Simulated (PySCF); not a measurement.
# C4H7FO4: runs on many settings

Aim: see how C4H7FO4 (`OCC1(F)OCOCO1`) answers to the choice of functional, basis, grid and SCF options.

Computed with PySCF 2.14.0, with density-fitted response routines of our own, on a single molecule, in the gas phase or a continuum. Atoms count from 0, in the outputs and in this text.

## Step 1: Starting geometry

16 atoms, charge 0, multiplicity 1; geometry from: GFN2-xTB.

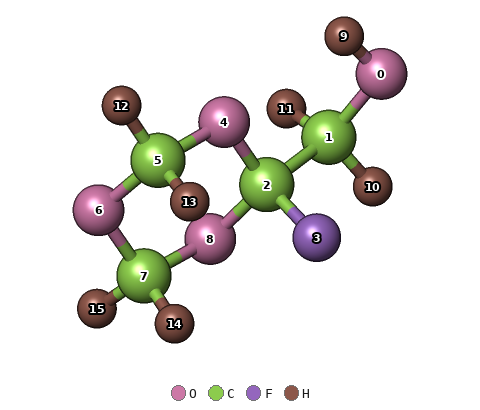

The starting geometry (oxygen pink, carbon green, fluorine purple, hydrogen brown), atoms numbered.

## Step 2: Shielding tensors: PBE0/pcSseg-1

Job settings and geometry (Å):

```
{"job": {"kind": "nmr", "xc": "PBE0", "basis": "pcSseg-1"}, "charge": 0, "multiplicity": 1}
O      2.782279    -0.296027     0.547480
C      1.731581    -1.041783     0.023807
C      0.367473    -0.376385     0.255570
F      0.061504    -0.407183     1.618696
O      0.443872     0.949229    -0.118410
C     -0.819807     1.582035    -0.085347
O     -1.757049     0.881898    -0.842890
C     -1.858350    -0.428418    -0.376029
O     -0.604535    -1.084227    -0.407071
H      2.695885     0.617130     0.245321
H      1.730218    -2.010829     0.525128
H      1.825302    -1.190667    -1.060613
H     -0.686732     2.563707    -0.540318
H     -1.153600     1.673173     0.963535
H     -2.255376    -0.445695     0.654434
H     -2.510264    -0.977012    -1.055655
```

With the program's defaults for keys left out, this is: GIAO PBE0/pcSseg-1 NMR shielding, non-relativistic, gas phase.

Started as:

```bash
OMP_NUM_THREADS=1 python probes_run.py task.json out
```

The driver reads the jobs from task.json and runs them one after another.

What it wrote:

```text
coarse grid: 14120 points
cycle   1  E = -556.3902723295  dE =  1.708e+00  |g| = 1.155e+00  |ddm| = 3.495e+00
cycle   2  E = -556.1798354379  dE =  2.104e-01  |g| = 1.620e+00  |ddm| = 1.589e+00
cycle   3  E = -556.6132494488  dE = -4.334e-01  |g| = 9.213e-02  |ddm| = 1.003e+00
cycle   4  E = -556.6142472045  dE = -9.978e-04  |g| = 5.926e-02  |ddm| = 1.013e-01
cycle   5  E = -556.6148465208  dE = -5.993e-04  |g| = 1.152e-02  |ddm| = 4.277e-02
cycle   6  E = -556.6148659930  dE = -1.947e-05  |g| = 3.991e-03  |ddm| = 8.790e-03
cycle   7  E = -556.6148688012  dE = -2.808e-06  |g| = 6.454e-04  |ddm| = 2.663e-03
final grid: 138872 points
cycle   8  E = -556.7169554282  dE = -4.277e-05  |g| = 1.619e-02  |ddm| = 2.988e-02
cycle   9  E = -556.7169177665  dE =  3.766e-05  |g| = 2.210e-02  |ddm| = 1.977e-02
cycle  10  E = -556.7169994067  dE = -8.164e-05  |g| = 8.370e-04  |ddm| = 1.177e-02
cycle  11  E = -556.7169995424  dE = -1.357e-07  |g| = 2.555e-04  |ddm| = 7.781e-04
cycle  12  E = -556.7169995536  dE = -1.126e-08  |g| = 7.952e-05  |ddm| = 2.152e-04
cycle  13  E = -556.7169995545  dE = -9.168e-10  |g| = 2.028e-05  |ddm| = 5.658e-05
converged SCF energy = -556.7169995545

GIAO shielding tensors (ppm)
atom      isotropic    diamagn.    paramagn.     s11        s22        s33       span
  0 O      327.668     385.951     -58.283    290.978    312.476    379.550     88.572
  1 C      115.640     242.600    -126.960     94.540    109.753    142.628     48.088
  2 C       63.698     246.284    -182.586     52.141     56.473     82.479     30.338
  3 F      295.794     478.248    -182.453    173.706    333.137    380.540    206.834
  4 O      215.537     402.451    -186.915    157.625    201.693    287.293    129.667
  5 C       95.771     242.202    -146.431     74.640     92.574    120.099     45.459
  6 O      242.744     395.670    -152.926    176.484    219.751    331.996    155.512
  7 C       96.461     242.047    -145.586     76.226     92.840    120.318     44.093
  8 O      210.726     400.396    -189.670    156.820    196.075    279.281    122.461
  9 H       30.435      32.144      -1.710     19.956     30.228     41.120     21.164
 10 H       27.661      27.727      -0.065     24.004     27.970     31.011      7.008
 11 H       27.783      29.221      -1.438     23.027     28.491     31.830      8.802
 12 H       26.461      28.093      -1.632     22.102     25.664     31.618      9.516
 13 H       25.947      29.407      -3.460     21.625     25.641     30.573      8.948
 14 H       25.984      29.133      -3.148     21.638     25.621     30.694      9.056
 15 H       26.522      27.689      -1.167     22.235     25.452     31.879      9.643
```

Run time: 17 s. Hardware: 1 thread of AMD EPYC 9R45, shared host; peak memory 0.84 GiB.

Shifts follow as δ = σ(reference) − σ, with reference shieldings (ppm) from runs at the same level and on the same kind of geometry: ¹H TMS 31.72, ¹³C TMS 186.9, ¹⁹F CFCl3 170.9, ¹⁷O H2O 336.1. The references are single molecules in the gas phase, so shifts against H2O, NH3, PH3, H3PO4 or CFCl3 are not on the usual liquid scales and can be off by tens of ppm. Atoms listed in one row are averaged.

| atoms | environment | σ (ppm) | δ (ppm) | δ scaled to CDCl3 |
| --- | --- | --- | --- | --- |
| C2 | sp3 carbon bearing two oxygens bonded to F | 63.7 | 123.2 | 118.4 |
| C5, C7 | sp3 carbon bearing two oxygens | 96.1 | 90.8 | 86.7 |
| C1 | sp3 CH2 bonded to O | 115.6 | 71.3 | 67.7 |
| H13, H14 | hydrogen on an sp3 carbon bearing two oxygens | 25.97 | 5.75 | 5.53 |
| H12, H15 | hydrogen on an sp3 carbon bearing two oxygens | 26.49 | 5.23 | 5.03 |
| H10, H11 | hydrogen on an sp3 CH2 bonded to O | 27.72 | 3.99 | 3.87 |
| H9 | hydrogen on an alcohol oxygen | 30.43 | 1.28 | – |
| O4, O8 | ether oxygen | 213.1 | 122.9 | – |
| O6 | ether oxygen | 242.7 | 93.3 | – |
| O0 | alcohol oxygen | 327.7 | 8.4 | – |
| F3 | fluorine on an sp3 carbon | 295.8 | -124.8 | – |

The scaled column applies a straight-line fit of computed shieldings to shifts measured in CDCl3; 19F shifts take a fit of their own (root-mean-square error 0.16 ppm for H, 1.9 ppm for C).

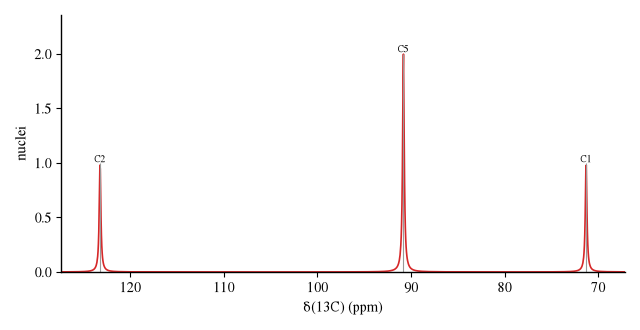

¹³C lines at the computed shifts, without couplings. Lines are broadened to a width of 0.21 ppm (Lorentzian).

The run also stored atomic charges by several schemes (e):

| atoms | Mulliken | IAO | Hirshfeld | ESP fit |
| --- | --- | --- | --- | --- |
| O0 | -0.45 | -0.54 | -0.23 | -0.53 |
| C1 | 0.17 | -0.06 | -0.02 | -0.05 |
| C2 | 0.53 | 0.60 | 0.21 | 0.52 |
| F3 | -0.33 | -0.34 | -0.12 | -0.24 |
| O4, O8 | -0.50 | -0.39 | -0.14 | -0.34 |
| C5, C7 | 0.29 | 0.12 | 0.07 | 0.11 |
| O6 | -0.49 | -0.39 | -0.15 | -0.32 |

IAO charges:

O0 -0.54; C1 -0.06; C2 0.60; F3 -0.34; O4 -0.40; C5 0.12; O6 -0.39; C7 0.12; O8 -0.39; H9 0.35; H10 0.17; H11 0.14; H12 0.18; H13 0.13; H14 0.13; H15 0.18

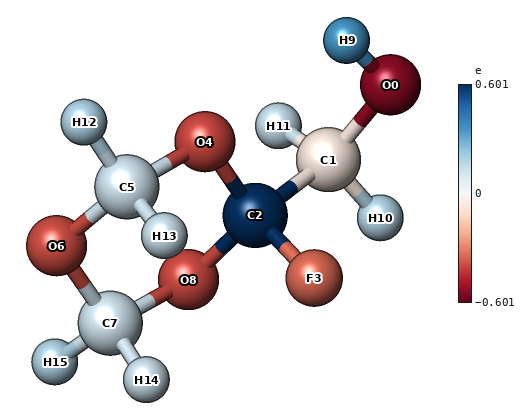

IAO charges, as colours on the atoms.

Mayer bond orders: O0–C1 0.99, C1–C2 0.94, C2–F3 0.88, C2–O4 1.00, O4–C5 0.91, C5–O6 0.97, O6–C7 0.97, C7–O8 0.92, O8–C2 1.01.

Ring of atoms C2, O4, C5, O6, C7, O8: NICS(0) -2.0, NICS(1) -0.8, NICS(1)zz 3.5 ppm (means of both faces). The ring holds saturated atoms, so no π current runs round it: these values come from its σ bonds, any local π bonds and neighbouring rings, and say nothing of aromaticity.

Orbitals, density, ELF and potential are computed afterwards from the orbital file.

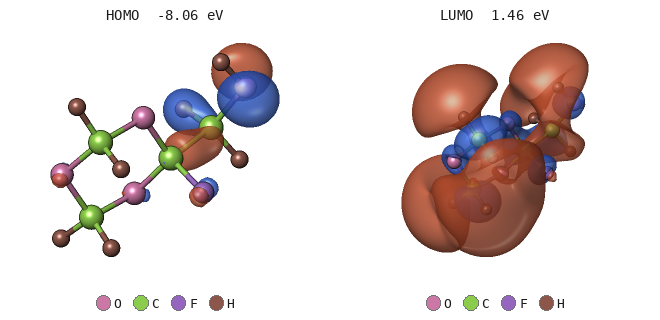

PBE0/pcSseg-1 orbitals near the gap, drawn at the value that encloses 70 % of each; the two colours are the two signs.

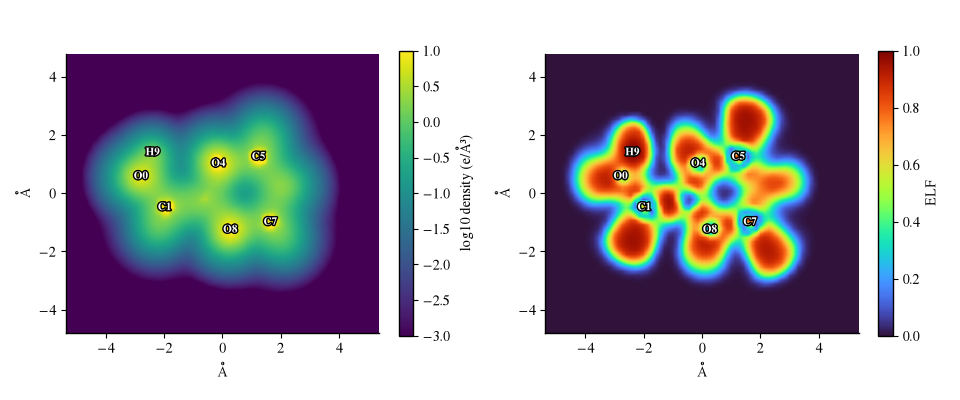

Density (left) and ELF (right) in a plane through or near 7 of the atoms.

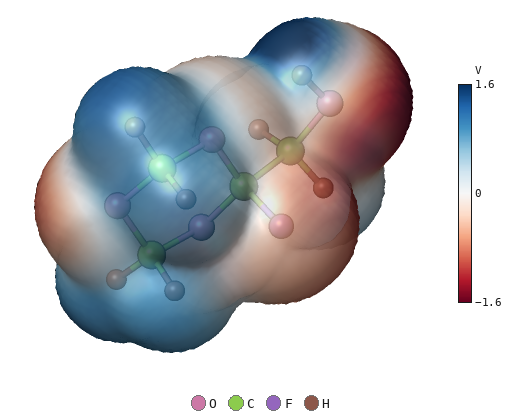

The potential that a unit positive charge feels on the 0.002 e/bohr³ surface, from -1.60 V near O0 to 1.55 V near H9.

## Step 3: Excited states and response: PBE0/def2-SVPD

Settings changed since step 2:

```diff
@@ -1,2 +1,2 @@
-{"job": {"kind": "nmr", "xc": "PBE0", "basis": "pcSseg-1"}, "charge": 0, "multiplicity": 1}
+{"job": {"kind": "uv", "xc": "PBE0", "basis": "def2-SVPD", "nstates": 6, "ntriplets": 2}, "charge": 0, "multiplicity": 1}
 O      2.782279    -0.296027     0.547480
```

Method: TDDFT PBE0/def2-SVPD, vertical, gas phase, core orbitals frozen in the response.

What it wrote:

```text
coarse grid: 14120 points
cycle   1  E = -556.0842654313  dE =  1.625e+00  |g| = 1.091e+00  |ddm| = 6.010e+00
cycle   2  E = -555.8668464347  dE =  2.174e-01  |g| = 1.563e+00  |ddm| = 3.824e+00
cycle   3  E = -556.2957064068  dE = -4.289e-01  |g| = 9.645e-02  |ddm| = 2.155e+00
cycle   4  E = -556.2967825943  dE = -1.076e-03  |g| = 6.228e-02  |ddm| = 2.510e-01
cycle   5  E = -556.2974770294  dE = -6.944e-04  |g| = 9.772e-03  |ddm| = 9.297e-02
cycle   6  E = -556.2974915749  dE = -1.455e-05  |g| = 4.005e-03  |ddm| = 1.932e-02
cycle   7  E = -556.2974944513  dE = -2.876e-06  |g| = 6.675e-04  |ddm| = 5.408e-03
final grid: 138872 points
cycle   8  E = -556.3975357196  dE = -4.915e-05  |g| = 1.500e-02  |ddm| = 1.815e-01
cycle   9  E = -556.3975000574  dE =  3.566e-05  |g| = 2.071e-02  |ddm| = 5.259e-02
cycle  10  E = -556.3975764185  dE = -7.636e-05  |g| = 9.359e-04  |ddm| = 3.008e-02
cycle  11  E = -556.3975765977  dE = -1.792e-07  |g| = 2.592e-04  |ddm| = 1.602e-03
cycle  12  E = -556.3975766090  dE = -1.126e-08  |g| = 1.002e-04  |ddm| = 5.069e-04
cycle  13  E = -556.3975766107  dE = -1.773e-09  |g| = 2.147e-05  |ddm| = 1.611e-04
cycle  14  E = -556.3975766108  dE = -7.958e-11  |g| = 5.625e-06  |ddm| = 4.107e-05
converged SCF energy = -556.3975766108

Static polarisability (au): isotropic 63.171, principal 55.392 63.563 70.558

Singlet excitations
state   eV       nm        f      main configurations
  1   7.4819    165.7   0.00368   H->L 0.64, H->L+1 0.30
  2   8.0853    153.3   0.00028   H-1->L 0.48, H->L+1 0.27, H->L 0.16
  3   8.2834    149.7   0.01069   H-1->L 0.40, H->L+1 0.33, H->L 0.16
  4   8.4987    145.9   0.02205   H->L+2 0.79, H->L+5 0.08
  5   8.5468    145.1   0.00899   H-2->L 0.59, H-1->L+1 0.28
  6   8.6482    143.4   0.01819   H-1->L+1 0.46, H-2->L 0.32

Triplet excitations (Tamm-Dancoff, eV): 7.1683 7.9062
```

Wall time 29 s (1 thread of AMD EPYC 9R45, shared host); peak memory 0.98 GiB.

The orbitals next to the gap, with their largest atomic shares:

| orbital | eV | atoms |
| --- | --- | --- |
| HOMO−3 | -9.62 | O6 33 %, O4 23 %, O8 20 % |
| HOMO−2 | -9.23 | O8 37 %, O4 36 %, F3 8 % |
| HOMO−1 | -8.81 | O6 41 %, O8 10 %, C7 10 % |
| HOMO | -8.26 | O0 59 %, C1 14 %, H11 8 % |
| LUMO | 0.53 | C5 13 %, O4 11 %, C7 10 % |
| LUMO+1 | 0.92 | O0 15 %, O4 13 %, H9 10 % |
| LUMO+2 | 1.24 | O8 18 %, O6 10 %, H15 8 % |

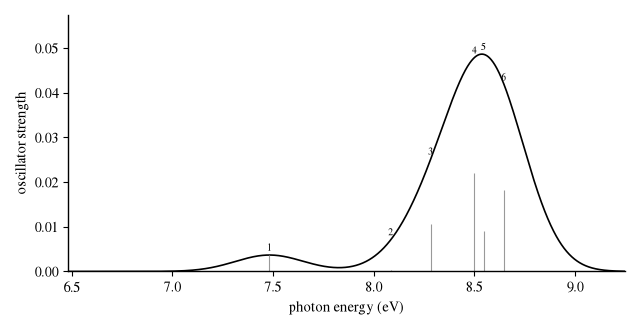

Absorption spectrum from the 6 singlet states computed; above the last one it falls off for lack of states. Lines are broadened to a width of 0.40 eV (Gaussian).

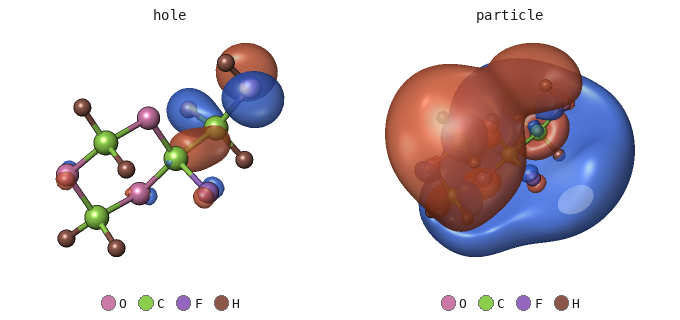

Leading natural transition orbitals of singlet state 4: the electron leaves the hole (left) for the particle orbital (right).

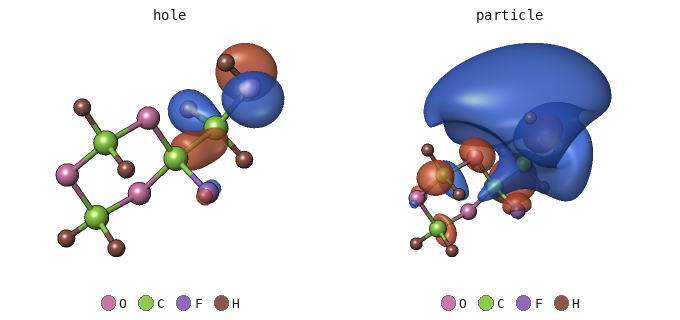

Leading natural transition orbitals of singlet state 1: the electron leaves the hole (left) for the particle orbital (right).

Ground-state properties from the same run:

| property | computed |
| --- | --- |
| dipole moment (D) | 2.26 |
| polarisability (Å³) | 9.36 |
| HOMO–LUMO gap (eV) | 8.79 |
| −ε(HOMO) (eV) | 8.26 |

## Step 4: Nuclear shieldings: PBE0/pcSseg-1 in acetonitrile

Settings changed since step 3:

```diff
@@ -1,2 +1,2 @@
-{"job": {"kind": "uv", "xc": "PBE0", "basis": "def2-SVPD", "nstates": 6, "ntriplets": 2}, "charge": 0, "multiplicity": 1}
+{"job": {"kind": "nmr", "xc": "PBE0", "basis": "pcSseg-1", "solvent": "acetonitrile", "pop": true}, "charge": 0, "multiplicity": 1}
 O      2.782279    -0.296027     0.547480
```

With the program's defaults for keys left out, this is: GIAO PBE0/pcSseg-1 NMR shielding, non-relativistic, IEF-PCM acetonitrile.

What it wrote:

```text
coarse grid: 14120 points
cycle   1  E = -556.4099173668  dE =  1.689e+00  |g| = 1.142e+00  |ddm| = 3.495e+00
cycle   2  E = -556.2183448429  dE =  1.916e-01  |g| = 1.576e+00  |ddm| = 1.478e+00
cycle   3  E = -556.6265666668  dE = -4.082e-01  |g| = 7.718e-02  |ddm| = 9.224e-01
cycle   4  E = -556.6273102171  dE = -7.436e-04  |g| = 4.646e-02  |ddm| = 7.708e-02
cycle   5  E = -556.6276773684  dE = -3.672e-04  |g| = 1.063e-02  |ddm| = 3.290e-02
cycle   6  E = -556.6276938471  dE = -1.648e-05  |g| = 3.226e-03  |ddm| = 7.286e-03
cycle   7  E = -556.6276957538  dE = -1.907e-06  |g| = 4.844e-04  |ddm| = 2.152e-03
final grid: 138872 points
cycle   8  E = -556.7297138836  dE = -4.322e-05  |g| = 1.618e-02  |ddm| = 2.984e-02
cycle   9  E = -556.7296778506  dE =  3.603e-05  |g| = 2.191e-02  |ddm| = 1.941e-02
cycle  10  E = -556.7297578386  dE = -7.999e-05  |g| = 7.585e-04  |ddm| = 1.135e-02
cycle  11  E = -556.7297579486  dE = -1.100e-07  |g| = 2.357e-04  |ddm| = 6.608e-04
cycle  12  E = -556.7297579586  dE = -9.964e-09  |g| = 7.051e-05  |ddm| = 1.929e-04
cycle  13  E = -556.7297579593  dE = -7.171e-10  |g| = 1.902e-05  |ddm| = 4.885e-05
converged SCF energy = -556.7297579593

GIAO shielding tensors (ppm)
atom      isotropic    diamagn.    paramagn.     s11        s22        s33       span
  0 O      334.598     387.555     -52.957    300.594    319.007    384.192     83.598
  1 C      116.056     242.733    -126.677     94.997    110.105    143.066     48.069
  2 C       63.413     246.218    -182.805     51.789     55.881     82.569     30.780
  3 F      300.013     478.959    -178.946    180.650    336.092    383.298    202.648
  4 O      216.350     402.689    -186.339    156.406    203.986    288.656    132.250
  5 C       95.751     242.313    -146.562     75.136     92.900    119.218     44.082
  6 O      246.911     396.531    -149.620    182.744    221.564    336.424    153.680
  7 C       96.409     242.073    -145.664     76.558     93.174    119.495     42.938
  8 O      213.184     401.033    -187.849    157.618    200.542    281.391    123.774
  9 H       29.735      31.871      -2.136     19.080     29.137     40.987     21.907
 10 H       27.542      27.671      -0.129     23.811     27.878     30.938      7.127
 11 H       27.621      29.016      -1.396     22.821     28.336     31.706      8.885
 12 H       26.204      27.765      -1.561     21.797     25.367     31.448      9.651
 13 H       25.786      29.133      -3.348     21.478     25.437     30.442      8.964
 14 H       25.811      28.830      -3.019     21.473     25.402     30.557      9.084
 15 H       26.283      27.380      -1.097     21.932     25.193     31.724      9.792
```

It took 13 s on 1 thread of AMD EPYC 9R45, shared host; peak memory 0.95 GiB.

This run: δ C2 124.4, C5 91.8, C1 71.8, O4 129.4, H13 5.89, H12 5.45 ppm (means over like atoms).

## Step 5: NMR shieldings: B97-D/6-31G* in methanol

Settings changed since step 4:

```diff
@@ -1,2 +1,2 @@
-{"job": {"kind": "nmr", "xc": "PBE0", "basis": "pcSseg-1", "solvent": "acetonitrile", "pop": true}, "charge": 0, "multiplicity": 1}
+{"job": {"kind": "nmr", "xc": "B97-D", "basis": "6-31G*", "solvent": "methanol", "pop": false, "scf": {"conv": 1e-08}, "grid": 1}, "charge": 0, "multiplicity": 1}
 O      2.782279    -0.296027     0.547480
```

Method: GIAO B97-D/6-31G* NMR shielding, non-relativistic, IEF-PCM methanol.

What it wrote:

```text
final grid: 64048 points
cycle   1  E = -556.6766197531  dE =  1.545e+00  |g| = 1.319e+00  |ddm| = 3.916e+00
cycle   2  E = -556.0523023555  dE =  6.243e-01  |g| = 2.271e+00  |ddm| = 2.569e+00
cycle   3  E = -556.9773422892  dE = -9.250e-01  |g| = 1.698e-01  |ddm| = 1.789e+00
cycle   4  E = -556.9826365784  dE = -5.294e-03  |g| = 8.373e-02  |ddm| = 2.288e-01
cycle   5  E = -556.9839049631  dE = -1.268e-03  |g| = 2.786e-02  |ddm| = 7.974e-02
cycle   6  E = -556.9840392729  dE = -1.343e-04  |g| = 7.637e-03  |ddm| = 2.579e-02
cycle   7  E = -556.9840497798  dE = -1.051e-05  |g| = 1.924e-03  |ddm| = 6.746e-03
cycle   8  E = -556.9840504741  dE = -6.942e-07  |g| = 4.590e-04  |ddm| = 1.630e-03
cycle   9  E = -556.9840505100  dE = -3.589e-08  |g| = 1.462e-04  |ddm| = 4.515e-04
cycle  10  E = -556.9840505141  dE = -4.186e-09  |g| = 4.262e-05  |ddm| = 1.619e-04
converged SCF energy = -556.9840505141

GIAO shielding tensors (ppm)
atom      isotropic    diamagn.    paramagn.     s11        s22        s33       span
  0 O      324.687     389.836     -65.150    291.122    311.898    371.041     79.919
  1 C      125.150     248.369    -123.219    103.685    119.430    152.336     48.651
  2 C       73.805     240.007    -166.203     63.060     66.009     92.345     29.285
  3 F      309.022     475.618    -166.595    200.570    343.630    382.868    182.297
  4 O      227.854     397.848    -169.994    175.384    218.552    289.627    114.244
  5 C      105.535     242.739    -137.205     83.253    104.961    128.391     45.138
  6 O      252.010     392.586    -140.576    198.351    234.063    323.616    125.265
  7 C      106.153     242.327    -136.174     84.728    105.228    128.503     43.775
  8 O      225.326     396.892    -171.566    175.910    216.878    283.189    107.279
  9 H       31.218      29.352       1.867     21.497     30.814     41.344     19.847
 10 H       28.609      28.793      -0.183     25.275     29.103     31.449      6.175
 11 H       28.504      29.831      -1.327     23.968     29.401     32.143      8.175
 12 H       27.132      28.152      -1.020     22.947     26.631     31.818      8.871
 13 H       26.370      28.839      -2.469     22.132     26.234     30.744      8.612
 14 H       26.413      28.586      -2.173     22.152     26.263     30.823      8.671
 15 H       27.221      27.873      -0.652     23.123     26.490     32.050      8.927
```

It took 5.4 s on 1 thread of AMD EPYC 9R45, shared host; peak memory 0.74 GiB.

In short: σ C2 73.8, C5 105.8, C1 125.2, O4 226.6, H13 26.39, H12 27.18 ppm (means over like atoms).

(Part 1 of 2 ends here.)
